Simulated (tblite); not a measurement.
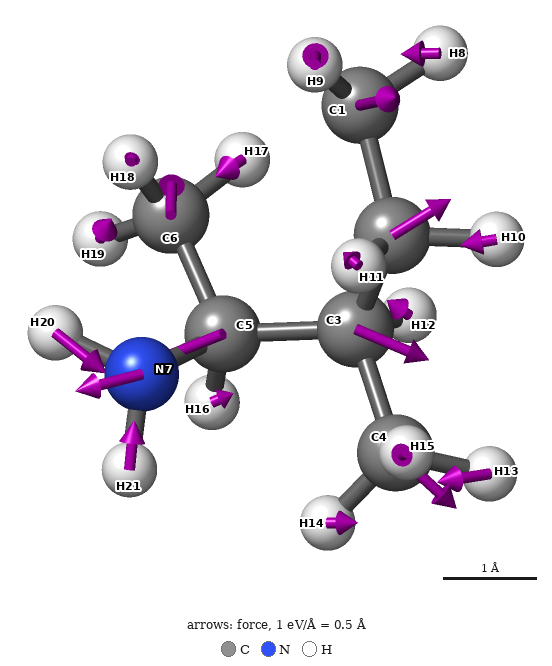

Starting geometry of C$_{6}$H$_{14}$N (multiplicity 2) with the computed forces as purple arrows. Style: ball-and-stick. Shown at a tilt.

Computed with GFN2-xTB geometry optimisation, gas phase in tblite 0.8.0. 

What follows when this structure is relaxed?

Answer. It isn't relaxed: the largest force vector, on a C atom, is 2.43 eV/Å. The final displacements have little in common with the starting forces (cosine between the two patterns 0.26). Over 106 geometry steps the energy falls by 101.1 kJ/mol. The largest move after the best rigid fit is that of an H atom, 0.88 Å. By element the largest moves are H 0.88 Å, C 0.23 Å, N 0.16 Å. Some distances before and after: C–C 1.473 → 1.542 Å, C–H 1.135 → 1.088 Å, H–N 1.053 → 1.014 Å, C–C 1.505 → 1.541 Å. Bond angles that change, for instance: C–C–H 106.8° → 120.7°, C–C–H 112.3° → 119.9°, C–C–N 115.9° → 110.0°. Among other motions, groups turn about C–C by about 35°, C–C by about 30°, C–N by about 25°. Cost: 0.67 s on 1 thread of Arm Neoverse V1, with other jobs on the host.
